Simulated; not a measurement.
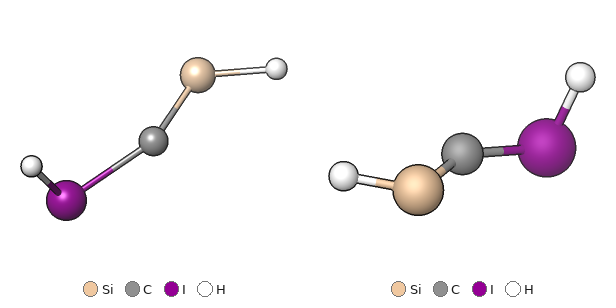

Figure made from data computed with an electronic-structure code.

Both panels show the same species.

Charge +1, singlet.

> Count the atoms of each element.

CH₂ISi⁺, 5 atoms: 1 carbon, 2 hydrogen, 1 iodine and 1 silicon.

> Count the bonded pairs by element.

1 C–Si, 1 C–I, 1 Si–H, 1 I–H. Sticks follow a distance rule.

Cost: the PBE0-D4/def2-TZVP run behind this (5 atoms in its input) took 39 s of wall time on 2 threads of Arm Neoverse V1. The host was shared, so the time is rough. The program was a development build.
